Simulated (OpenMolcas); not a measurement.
**AlF2 (SMILES [F][Al][F]): a chain of runs**

Aim: the energy (ROHF/STO-3G), then the energy (CASSCF(3,3)/STO-3G), then the energy (CASPT2(3,3)/STO-3G), then a single-point energy (SC-NEVPT2(3,3)/STO-3G), then the energy (MRCI(3,3)/STO-3G) of AlF2. 

The calculation is run with OpenMolcas 26.06.

### Step 1. The system as given

AlF2: 3 atoms, total charge 0, spin state doublet. SMILES: `[F][Al][F]`. The F1–Al2 distance was set to 2.470 Å, away from the relaxed value.

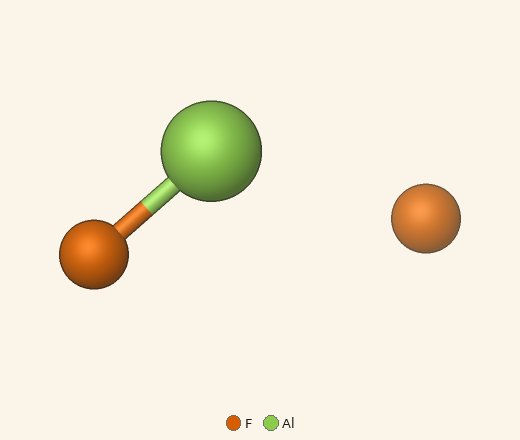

The structure, seen from a chosen angle (fluorine orange, aluminium green).

### Step 2. A single-point energy at ROHF/STO-3G (run 1)

Input file step1.inp:

```
>>> EXPORT MOLCAS_PRINT=2

&GATEWAY
 BASLIB = $CurrDir
 BASISSET
 F.STO-3G....
 F1 0.605148 -2.179479 0.082001 angstrom
 F3 -0.932500 1.021000 -0.394800 angstrom
 End of Basis
 BASISSET
 Al.STO-3G....
 Al2 0.388700 0.275400 0.245200 angstrom
 End of Basis

&SEWARD

&SCF
 UHF
 SPIN = 2
 SCRAMBLE = 0.25
 PRORBITALS = 1 1

&RASSCF
 FILEORB = $Project.UnaOrb
 SPIN = 2
 NACTEL = 1 0 0
 INACTIVE = 15
 RAS2 = 1
 OUTORBITALS = Canonical
 ORBLISTING = Nothing
```

The basis set STO-3G is read from a file made from the Basis Set Exchange's data (not shown).

Started as:

```console
$ export MOLCAS_MEM=1860
$ pymolcas step1.inp > step1.log
```

Standard output:

```text
--- Start Module: gateway ---
[...]
--- Stop Module: gateway /rc=_RC_ALL_IS_WELL_ ---
[...]
      Basis functions           19
[...]
--- Start Module: scf ---
[...]
       Convergence after  35 Iterations
[...]
::    Total SCF energy                               -435.0299707420
[...]
      Total spin, S                                     0.5190088252
[...]
--- Stop Module: scf /rc=_RC_ALL_IS_WELL_ ---
[...]
--- Start Module: rasscf ---
[...]
      Number of active orbitals                  1
[...]
      Spin quantum number                      0.5
[...]
      Active orbitals                            1
[...]
      Number of CSFs                             1
[...]
      Number of root(s) required                 1
[...]
      Convergence after 16 iterations
[...]
      printout of CI-coefficients larger than  0.05 for root  1
      energy=    -435.028141
      conf/sym  1     Coeff  Weight
             1  u   1.00000 1.00000
      Natural orbitals and occupation numbers for root  1
      sym 1:   1.000000
      ************************************************************************************************************************
      *                                                    Final results                                                     *
[...]
::    RASSCF root number  1 Total energy:   -435.02814079
[...]
      Total electronic charge=   31.000000
      Total            charge=   -0.000000
[...]
      Dipole Moment (debye):
      Origin of the operator (angstrom)=    0.0657   -0.2244    0.0104
                   X=  9.9335E-01               Y= -4.2092E-01               Z=  4.9724E-01           Total=  1.1879E+00
      Quadrupole Moment (debye*angstrom):
[...]
--- Stop Module: rasscf /rc=_RC_ALL_IS_WELL_ ---
[...]
```

It took 4.2 s on 1 thread of Intel Xeon Platinum 8259CL at 2.50GHz (Skylake/Cascade Lake), shared host; peak memory 0.37 GiB.

### Step 3. The energy at CASSCF(3,3)/STO-3G (run 2)

Input file step2.input:

```
* AlF2 CASSCF
>>> EXPORT MOLCAS_PRINT=2

&GATEWAY
 BasLib
 $CurrDir
 BasisSet
 F.STO-3G....
 F1 0.605148 -2.179479 0.082001 angstrom
 F3 -0.932500 1.021000 -0.394800 angstrom
 End of Basis
 BasisSet
 Al.STO-3G....
 Al2 0.388700 0.275400 0.245200 angstrom
 End of Basis

&SEWARD

&RASSCF
 FileOrb
 $CurrDir/step1.RasOrb
 Spin
 2
 Nactel
 3 0 0
 Inactive
 14
 Ras2
 3
 OrbListing
 Nothing
```

The basis set STO-3G is read from a file made from the Basis Set Exchange's data (not shown).

Started as:

```console
$ export MOLCAS_MEM=1860
$ pymolcas step2.input > step2.log
```

Standard output:

```text
--- Start Module: gateway ---
[...]
--- Stop Module: gateway /rc=_RC_ALL_IS_WELL_ ---
--- Start Module: seward ---
[...]
      Basis functions           19
--- Stop Module: seward /rc=_RC_ALL_IS_WELL_ ---
--- Start Module: rasscf ---
[...]
      Number of active orbitals                  3
[...]
      Spin quantum number                      0.5
[...]
      Active orbitals                            3
[...]
      Number of CSFs                             8
[...]
      Number of root(s) required                 1
[...]
      Convergence after 16 iterations
[...]
      printout of CI-coefficients larger than  0.05 for root  1
      energy=    -435.039909
      conf/sym  111     Coeff  Weight
             1  2u0  -0.99052 0.98113
             8  0u2  -0.13317 0.01773
      Natural orbitals and occupation numbers for root  1
      sym 1:   1.963398   0.998907   0.037695
      ************************************************************************************************************************
      *                                                    Final results                                                     *
[...]
::    RASSCF root number  1 Total energy:   -435.03990864
[...]
      Total electronic charge=   31.000000
      Total            charge=   -0.000000
[...]
      Dipole Moment (debye):
      Origin of the operator (angstrom)=    0.0657   -0.2244    0.0104
                   X=  1.0955E+00               Y= -5.2638E-01               Z=  5.4123E-01           Total=  1.3305E+00
      Quadrupole Moment (debye*angstrom):
[...]
--- Stop Module: rasscf /rc=_RC_ALL_IS_WELL_ ---
[...]
```

Wall time 2.6 s (1 thread of Intel Xeon Platinum 8259CL at 2.50GHz (Skylake/Cascade Lake), shared host); peak memory 0.37 GiB.

### Step 4. A single-point energy at CASPT2(3,3)/STO-3G (run 3)

Input file step3.input:

```
&GATEWAY
 BasLib=$CurrDir
 BasisSet
 F.STO-3G....
 F1 0.605148 -2.179479 0.082001 angstrom
 F3 -0.932500 1.021000 -0.394800 angstrom
 End of Basis
 BasisSet
 Al.STO-3G....
 Al2 0.388700 0.275400 0.245200 angstrom
 End of Basis

&SEWARD

&RASSCF
 FileOrb=$CurrDir/step2.RasOrb
 Spin=2
 Nactel=3 0 0
 Inactive=14
 Ras2=3
 OrbListing=Nothing

&CASPT2
 Imaginary=0.1
 Frozen=7
```

The basis set STO-3G is read from a file made from the Basis Set Exchange's data (not shown).

Started as:

```console
$ export MOLCAS_MEM=1860
$ pymolcas step3.input > step3.log
```

Standard output:

```text
--- Start Module: gateway ---
[...]
--- Stop Module: gateway /rc=_RC_ALL_IS_WELL_ ---
[...]
      Basis functions           19
[...]
--- Start Module: rasscf ---
[...]
      Number of active orbitals                  3
[...]
      Spin quantum number                      0.5
[...]
      Active orbitals                            3
[...]
      Number of CSFs                             8
[...]
      Number of root(s) required                 1
[...]
      Convergence after  4 iterations
[...]
      printout of CI-coefficients larger than  0.05 for root  1
      energy=    -435.039909
      conf/sym  111     Coeff  Weight
             1  2u0  -0.99052 0.98113
             8  0u2  -0.13317 0.01773
      Natural orbitals and occupation numbers for root  1
      sym 1:   1.963398   0.998907   0.037695
      ************************************************************************************************************************
      *                                                    Final results                                                     *
[...]
::    RASSCF root number  1 Total energy:   -435.03990864
[...]
      Total electronic charge=   31.000000
      Total            charge=   -0.000000
[...]
      Dipole Moment (debye):
      Origin of the operator (angstrom)=    0.0657   -0.2244    0.0104
                   X=  1.0955E+00               Y= -5.2637E-01               Z=  5.4123E-01           Total=  1.3305E+00
      Quadrupole Moment (debye*angstrom):
[...]
--- Stop Module: rasscf /rc=_RC_ALL_IS_WELL_ ---
--- Start Module: caspt2 ---
[...]
 ###    WARNING: User changed nr of frozen orbitals.                         ###
 ###############################################################################
[...]
      E2 (Variational):          -0.0364509871
      Total energy:            -435.0763596233
[...]
      Reference weight:           0.97848
[...]
::    CASPT2 Root  1     Total energy:   -435.07635962
[...]
--- Stop Module: caspt2 /rc=_RC_ALL_IS_WELL_ ---
[...]
```

Run time: 2.5 s. Hardware: 1 thread of Intel Xeon Platinum 8259CL at 2.50GHz (Skylake/Cascade Lake), shared host; peak memory 0.37 GiB.

### Step 5. The energy at SC-NEVPT2(3,3)/STO-3G (run 4)

Input file step4.inp:

```
>>> EXPORT MOLCAS_PRINT=2
&GATEWAY
BasLib = $CurrDir
BasisSet
F.STO-3G....
F1 0.605148 -2.179479 0.082001 angstrom
F3 -0.932500 1.021000 -0.394800 angstrom
End of Basis
BasisSet
Al.STO-3G....
Al2 0.388700 0.275400 0.245200 angstrom
End of Basis
&SEWARD
&RASSCF
FileOrb = $CurrDir/step2.RasOrb
Spin = 2
Nactel = 3 0 0
Inactive = 14
Ras2 = 3
OrbListing = Nothing
&CASPT2
SC-NEVPT2
Frozen = 7
```

The basis set STO-3G is read from a file made from the Basis Set Exchange's data (not shown).

Started as:

```console
$ export MOLCAS_MEM=1860
$ pymolcas step4.inp > step4.log
```

Standard output:

```text
--- Start Module: gateway ---
[...]
--- Stop Module: gateway /rc=_RC_ALL_IS_WELL_ ---
[...]
      Basis functions           19
[...]
--- Start Module: rasscf ---
[...]
      Number of active orbitals                  3
[...]
      Spin quantum number                      0.5
[...]
      Active orbitals                            3
[...]
      Number of CSFs                             8
[...]
      Number of root(s) required                 1
[...]
      Convergence after  4 iterations
[...]
      printout of CI-coefficients larger than  0.05 for root  1
      energy=    -435.039909
      conf/sym  111     Coeff  Weight
             1  2u0  -0.99052 0.98113
             8  0u2  -0.13317 0.01773
      Natural orbitals and occupation numbers for root  1
      sym 1:   1.963398   0.998907   0.037695
      ************************************************************************************************************************
      *                                                    Final results                                                     *
[...]
::    RASSCF root number  1 Total energy:   -435.03990864
[...]
      Total electronic charge=   31.000000
      Total            charge=   -0.000000
[...]
      Dipole Moment (debye):
      Origin of the operator (angstrom)=    0.0657   -0.2244    0.0104
                   X=  1.0955E+00               Y= -5.2637E-01               Z=  5.4123E-01           Total=  1.3305E+00
      Quadrupole Moment (debye*angstrom):
[...]
--- Stop Module: rasscf /rc=_RC_ALL_IS_WELL_ ---
--- Start Module: caspt2 ---
[...]
 ###    WARNING: User changed nr of frozen orbitals.                         ###
 ###############################################################################
[...]
      E2 (Variational):          -0.0337311933
[...]
      E2 (Variational):          -0.0336511762
      Total energy:            -435.0735598124
[...]
      Reference weight:           0.98176
[...]
::    SC-NEVPT2 Root  1     Total energy:   -435.07355981
[...]
--- Stop Module: caspt2 /rc=_RC_ALL_IS_WELL_ ---
[...]
```

It took 2.9 s on 1 thread of Intel Xeon Platinum 8259CL at 2.50GHz (Skylake/Cascade Lake), shared host; peak memory 0.37 GiB.

### Step 6. A single-point energy at MRCI(3,3)/STO-3G (run 5)

Input file step5.input:

```
* AlF2 MRCI
&GATEWAY
BasLib=$CurrDir
BasisSet
F.STO-3G....
F1 0.605148 -2.179479 0.082001 angstrom
F3 -0.932500 1.021000 -0.394800 angstrom
End of Basis
BasisSet
Al.STO-3G....
Al2 0.388700 0.275400 0.245200 angstrom
End of Basis
&SEWARD
&RASSCF
FileOrb=$CurrDir/step2.RasOrb
Spin=2
Nactel=3 0 0
Inactive=14
Ras2=3
OrbListing=Nothing
&MOTRA
LumOrb
Frozen=7
&GUGA
Electrons=17
Spin=2
Inactive=7
Active=3
CIAll=1
&MRCI
SDCI
```

The basis set STO-3G is read from a file made from the Basis Set Exchange's data (not shown).

Started as:

```console
$ export MOLCAS_MEM=1860
$ pymolcas step5.input > step5.log
```

Standard output:

```text
--- Start Module: gateway ---
[...]
--- Stop Module: gateway /rc=_RC_ALL_IS_WELL_ ---
[...]
      Basis functions           19
[...]
      Number of active orbitals                  3
[...]
      Spin quantum number                      0.5
[...]
      Active orbitals                            3
[...]
      Number of CSFs                             8
[...]
      Number of root(s) required                 1
[...]
      Convergence after  4 iterations
[...]
      printout of CI-coefficients larger than  0.05 for root  1
      energy=    -435.039909
      conf/sym  111     Coeff  Weight
             1  2u0  -0.99052 0.98113
             8  0u2  -0.13317 0.01773
      Natural orbitals and occupation numbers for root  1
      sym 1:   1.963398   0.998907   0.037695
      ************************************************************************************************************************
      *                                                    Final results                                                     *
[...]
::    RASSCF root number  1 Total energy:   -435.03990864
[...]
      Dipole Moment (debye):
      Origin of the operator (angstrom)=    0.0657   -0.2244    0.0104
                   X=  1.0955E+00               Y= -5.2637E-01               Z=  5.4123E-01           Total=  1.3305E+00
      Quadrupole Moment (debye*angstrom):
[...]
      *** WARNING: Default frozen orbitals is overwritten by user input.
      *** Default values:   4
[...]
--- Start Module: guga ---
[...]
--- Stop Module: guga /rc=_RC_ALL_IS_WELL_ ---
--- Start Module: mrci ---
[...]
       (But an ACPF correction will be computed)
       USE THE DEFAULT ACPF G-VALUE GFAC=  0.11764705882352941
[...]
                      CI ENERGY:  -435.08688554
[...]
                ACPF CORRECTION:    -0.00258500
[...]
      Total electronic charge=   31.000000
      Total            charge=   -0.000000
[...]
     ACPF CORRECTION:     -0.00258500
[...]
  CI State   1     Total energy:   -435.08688554     QDav:     -0.00295132     QACPF:     -0.00258500
[...]
--- Stop Module: mrci /rc=_RC_ALL_IS_WELL_ ---
[...]
```

It took 3.3 s on 1 thread of Intel Xeon Platinum 8259CL at 2.50GHz (Skylake/Cascade Lake), shared host; peak memory 0.37 GiB.

### Step 7. What came out

```
                                                    quantity          value
                            run 1, ROHF/STO-3G: total energy  -435.02814 Eh
                           run 1, ROHF/STO-3G: dipole moment         1.19 D
                     run 2, CASSCF(3,3)/STO-3G: total energy  -435.03991 Eh
   run 2, CASSCF(3,3)/STO-3G: dipole moment (CASSCF density)         1.33 D
                     run 3, CASPT2(3,3)/STO-3G: total energy  -435.07636 Eh
   run 3, CASPT2(3,3)/STO-3G: dipole moment (CASSCF density)         1.33 D
                  run 4, SC-NEVPT2(3,3)/STO-3G: total energy  -435.07356 Eh
run 4, SC-NEVPT2(3,3)/STO-3G: dipole moment (CASSCF density)         1.33 D
                       run 5, MRCI(3,3)/STO-3G: total energy  -435.08689 Eh
     run 5, MRCI(3,3)/STO-3G: dipole moment (CASSCF density)         1.33 D
```

**Reading.** Mulliken charges (run 2, CASSCF(3,3)/STO-3G) run from -0.44 on F3 to +0.45 on Al2. Mulliken charges (run 4, SC-NEVPT2(3,3)/STO-3G) of the CASSCF density run from -0.44 on F3 to +0.45 on Al2; they depend strongly on the basis. Mulliken charges (run 5, MRCI(3,3)/STO-3G) of the CASSCF density run from -0.44 on F3 to +0.45 on Al2; they depend strongly on the basis.
